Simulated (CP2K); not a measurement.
# B3LYP/6-31G(d) (spherical functions) run of CH5FOSi (SMILES C[SiH](O)F)

Aim: the vertical singlet–triplet gap of CH5FOSi at B3LYP/6-31G* (spherical functions), from 2 runs. 

The results are computed with CP2K 2026.2.

4 further runs of the same task are left out: 2 that didn't finish, 2 set aside as unsound or not needed. Runs told in other sessions of the task aren't counted.

### 1 Starting point

CH5FOSi has 9 atoms, charge 0, and is taken as a singlet. SMILES: `C[SiH](O)F`. The coordinates come from a PBE0-D4/def2-TZVP relaxation. This is one conformer, not always the lowest.

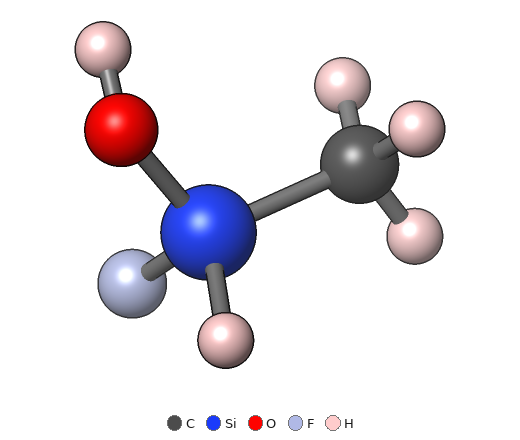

Viewed from a chosen angle; carbon dark grey, silicon blue, oxygen red, fluorine light blue, hydrogen pink.

### 2 The energy at B3LYP/6-31G(d) (spherical functions)

File molecule.inp:

```
&GLOBAL
 PROJECT_NAME molecule
 RUN_TYPE ENERGY
 PRINT_LEVEL MEDIUM
&END GLOBAL

&FORCE_EVAL
 METHOD Quickstep
 &DFT
  BASIS_SET_FILE_NAME ./6_31gs.basis
  POTENTIAL_FILE_NAME POTENTIAL
  &QS
   METHOD GAPW
   EPS_DEFAULT 1.0E-10
  &END QS
  &MGRID
   CUTOFF 280
   REL_CUTOFF 50
   NGRIDS 4
  &END MGRID
  # cluster boundary conditions
  &POISSON
   PERIODIC NONE
   POISSON_SOLVER MULTIPOLE
  &END POISSON
  &SCF
   SCF_GUESS ATOMIC
   EPS_SCF 1.0E-07
   MAX_SCF 100
   ADDED_MOS 5
   &DIAGONALIZATION
    ALGORITHM STANDARD
   &END DIAGONALIZATION
   &MIXING
    METHOD DIRECT_P_MIXING
    ALPHA 0.4
   &END MIXING
  &END SCF
  &XC
   &XC_FUNCTIONAL
    &HYB_GGA_XC_B3LYP
    &END HYB_GGA_XC_B3LYP
   &END XC_FUNCTIONAL
   &HF
    FRACTION 0.2
    &SCREENING
     EPS_SCHWARZ 1.0E-10
    &END SCREENING
    &MEMORY
     MAX_MEMORY 1050
    &END MEMORY
   &END HF
  &END XC
  &PRINT
   &MOMENTS
    PERIODIC F
    REFERENCE COM
    MAX_MOMENT 1
   &END MOMENTS
   &MO ON
    ENERGIES T
    OCCUPATION_NUMBERS T
    NDIGITS 6
    &EACH
     QS_SCF 0
    &END EACH
    ADD_LAST NUMERIC
   &END MO
   &LOWDIN ON
   &END LOWDIN
   &HIRSHFELD OFF
   &END HIRSHFELD
  &END PRINT
 &END DFT
 # atoms, cell and kinds
 &SUBSYS
  &CELL
   ABC 10.5 9.6 9.8
   PERIODIC NONE
  &END CELL
  &COORD
   C     -1.059200     0.382700     0.202100
   Si     0.598700    -0.059400    -0.491700
   O      1.699800    -0.426000     0.658800
   F      0.386100    -1.319200    -1.457200
   H     -1.759300     0.624200    -0.601500
   H     -0.982100     1.251700     0.860100
   H     -1.484000    -0.445000     0.776700
   H      1.214000     1.018000    -1.292600
   H      1.474600    -1.073100     1.328200
  &END COORD
  &TOPOLOGY
   &CENTER_COORDINATES
   &END CENTER_COORDINATES
  &END TOPOLOGY
  &KIND C
   BASIS_SET 6-31Gs
   POTENTIAL ALL
   LEBEDEV_GRID 194
   RADIAL_GRID 100
  &END KIND
  &KIND Si
   BASIS_SET 6-31Gs
   POTENTIAL ALL
   LEBEDEV_GRID 194
   RADIAL_GRID 100
  &END KIND
  &KIND O
   BASIS_SET 6-31Gs
   POTENTIAL ALL
   LEBEDEV_GRID 194
   RADIAL_GRID 100
  &END KIND
  &KIND F
   BASIS_SET 6-31Gs
   POTENTIAL ALL
   LEBEDEV_GRID 194
   RADIAL_GRID 100
  &END KIND
  &KIND H
   BASIS_SET 6-31Gs
   POTENTIAL ALL
   LEBEDEV_GRID 194
   RADIAL_GRID 100
  &END KIND
 &END SUBSYS
&END FORCE_EVAL
```

The run is started by

```bash
$ OMP_NUM_THREADS=1 cp2k.psmp -i molecule.inp -o molecule.out
```

The log of the run, shortened:

```text
CP2K| version string:                                       CP2K version 2026.2
[...]
 GLOBAL| Method name                                                        CP2K
[...]
 GLOBAL| Run type                                                         ENERGY
[...]
 DFT| Spin restricted Kohn-Sham (RKS) calculation                            RKS
 DFT| Multiplicity                                                             1
[...]
 DFT| Charge                                                                   0
[...]
 FUNCTIONAL| HYB_GGA_XC_B3LYP:
[...]
 QS| Method:                                                                GAPW
[...]
 QS| Density cutoff [a.u.]:                                                140.0
[...]
 QS| Relative density cutoff [a.u.]:                                        25.0
[...]
                             - Atoms:                                          9
[...]
                             - Spherical basis functions:                     70
[...]
 Number of electrons:                                                         42
[...]
     1 P_Mix/Diag. 0.40E+00    6.0     0.50022085      -506.1797280766 -5.06E+02
[...]
    14 DIIS/Diag.  0.41E-07    1.4     0.00000002      -505.7818806108 -6.25E-13
  *** SCF run converged in    14 steps ***
[...]
  Overlap energy of the core charge distribution:               0.00000260801336
  Self energy of the core charge distribution:               -339.29903357079240
  Core Hamiltonian energy:                                   -177.35629401425510
  Hartree energy:                                              88.99805857271090
  Exchange-correlation energy:                                -13.56859012294121
  Hartree-Fock Exchange energy:                                -9.15512325094448
[...]
                     Mulliken Population Analysis
 #  Atom  Element  Kind  Atomic population                           Net charge
       1     C        1          6.696918                             -0.696918
       2     Si       2         13.053207                              0.946793
       3     O        3          8.698612                             -0.698612
       4     F        4          9.395428                             -0.395428
       5     H        5          0.819151                              0.180849
       6     H        5          0.823588                              0.176412
       7     H        5          0.828996                              0.171004
       8     H        5          1.110503                             -0.110503
       9     H        5          0.573596                              0.426404
 # Total charge                             42.000000                 -0.000000
[...]
  Dipole moment [Debye]
    X= -0.1391323E+01 Y=  0.1204978E+00 Z=  0.1739594E+01  Total=      2.2308037
 ENERGY| Total FORCE_EVAL ( QS ) energy [hartree]           -505.781880610792768
[...]
```

Wall time 26 s (1 thread of Arm Neoverse V1, shared host); peak memory 0.56 GiB.

### 3 The triplet, same level

File qs.inp:

```
&GLOBAL
 PROJECT qs
 RUN_TYPE ENERGY
 PRINT_LEVEL MEDIUM
&END
&FORCE_EVAL
 METHOD QS
 &DFT
  BASIS_SET_FILE_NAME ./6_31gs.basis
  POTENTIAL_FILE_NAME POTENTIAL
  CHARGE 0
  MULTIPLICITY 3
  SPIN_POLARIZED T
  &QS
   METHOD GAPW
   EPS_DEFAULT 1.0E-10
  &END
  &MGRID
   CUTOFF 280
   REL_CUTOFF 50
   NGRIDS 4
  &END
  &POISSON
   PERIODIC NONE
   POISSON_SOLVER MULTIPOLE
  &END
  ! SCF settings
  &SCF
   SCF_GUESS ATOMIC
   EPS_SCF 1.0E-07
   MAX_SCF 60
   ADDED_MOS 3
   &DIAGONALIZATION
    ALGORITHM STANDARD
   &END
   &MIXING
    METHOD DIRECT_P_MIXING
    ALPHA 0.4
   &END
  &END
  ! exchange and correlation
  &XC
   &XC_FUNCTIONAL
    &HYB_GGA_XC_B3LYP
    &END
   &END
   ! exact exchange
   &HF
    FRACTION 0.2
    &SCREENING
     EPS_SCHWARZ 1.0E-10
     SCREEN_ON_INITIAL_P F
    &END
    &INTERACTION_POTENTIAL
     POTENTIAL_TYPE COULOMB
    &END
    &MEMORY
     MAX_MEMORY 1050
    &END
   &END
  &END
  &PRINT
   &MOMENTS
    PERIODIC F
    REFERENCE COM
    MAX_MOMENT 1
   &END
   &MO ON
    ENERGIES T
    OCCUPATION_NUMBERS T
    NDIGITS 6
    &EACH
     QS_SCF 0
    &END
    ADD_LAST NUMERIC
   &END
   &LOWDIN ON
   &END
   &HIRSHFELD OFF
   &END
   &MO_MOLDEN ON
    NDIGITS 8
   &END
  &END
 &END
 ! atoms, cell and kinds
 &SUBSYS
  &CELL
   ABC [angstrom] 10.5 9.6 9.8
   PERIODIC NONE
  &END
  &COORD
   C     -1.059200     0.382700     0.202100
   Si     0.598700    -0.059400    -0.491700
   O      1.699800    -0.426000     0.658800
   F      0.386100    -1.319200    -1.457200
   H     -1.759300     0.624200    -0.601500
   H     -0.982100     1.251700     0.860100
   H     -1.484000    -0.445000     0.776700
   H      1.214000     1.018000    -1.292600
   H      1.474600    -1.073100     1.328200
  &END
  &TOPOLOGY
   &CENTER_COORDINATES
   &END
  &END
  &KIND C
   BASIS_SET 6-31Gs
   POTENTIAL ALL
   LEBEDEV_GRID 194
   RADIAL_GRID 100
  &END
  &KIND Si
   BASIS_SET 6-31Gs
   POTENTIAL ALL
   LEBEDEV_GRID 194
   RADIAL_GRID 100
  &END
  &KIND O
   BASIS_SET 6-31Gs
   POTENTIAL ALL
   LEBEDEV_GRID 194
   RADIAL_GRID 100
  &END
  &KIND F
   BASIS_SET 6-31Gs
   POTENTIAL ALL
   LEBEDEV_GRID 194
   RADIAL_GRID 100
  &END
  &KIND H
   BASIS_SET 6-31Gs
   POTENTIAL ALL
   LEBEDEV_GRID 194
   RADIAL_GRID 100
  &END
 &END
&END
```

The run is started by

```bash
$ OMP_NUM_THREADS=1 cp2k.psmp qs.inp > qs.out
```

The log of the run, shortened:

```text
CP2K| version string:                                       CP2K version 2026.2
[...]
 GLOBAL| Method name                                                        CP2K
[...]
 GLOBAL| Run type                                                         ENERGY
[...]
 DFT| Spin unrestricted (spin-polarized) Kohn-Sham calculation               UKS
 DFT| Multiplicity                                                             3
[...]
 DFT| Charge                                                                   0
[...]
 FUNCTIONAL| HYB_GGA_XC_B3LYP:
[...]
 QS| Method:                                                                GAPW
[...]
 QS| Density cutoff [a.u.]:                                                140.0
[...]
 QS| Relative density cutoff [a.u.]:                                        25.0
[...]
                             - Atoms:                                          9
[...]
                             - Spherical basis functions:                     70
[...]
 Number of electrons:                                                         22
[...]
     1 P_Mix/Diag. 0.40E+00    6.9     0.61326922      -506.2147185121 -5.06E+02
[...]
    37 DIIS/Diag.  0.61E-07    2.7     0.00000007      -505.4828171990 -3.98E-13
  *** SCF run converged in    37 steps ***
[...]
  Overlap energy of the core charge distribution:               0.00000260801336
  Self energy of the core charge distribution:               -339.29903357079240
  Core Hamiltonian energy:                                   -177.33826192426392
  Hartree energy:                                              89.16353954319064
  Exchange-correlation energy:                                -13.48332982138062
  Hartree-Fock Exchange energy:                                -9.12170736440115
[...]
  Ideal and single determinant S**2 :                    2.000000       2.005714
[...]
  Dipole moment [Debye]
    X= -0.2171773E+01 Y=  0.1927976E+01 Z=  0.1106161E+00  Total=      2.9061873
 ENERGY| Total FORCE_EVAL ( QS ) energy [hartree]           -505.482817198969883
[...]
```

Run time: 1.8 min. Hardware: 1 thread of Arm Neoverse V1, shared host; peak memory 0.69 GiB.

### 4 Results

At B3LYP/6-31G* (spherical functions):

| quantity | value |
| --- | --- |
| singlet: total energy | -505.78188 Eh |
| singlet: dipole moment | 2.23 D |
| singlet: HOMO energy | -8.40 eV |
| singlet: LUMO energy | 1.22 eV |
| singlet: HOMO–LUMO gap | 9.63 eV |
| triplet: total energy | -505.48282 Eh |
| triplet: dipole moment | 2.91 D |
| triplet: HOMO energy (highest over α and β) | -0.89 eV |
| triplet: ⟨S²⟩ | 2.006 |
| vertical energy of the triplet above the singlet | 8.138 eV |

At this shape the triplet lies 8.14 eV (188 kcal/mol) above the singlet.
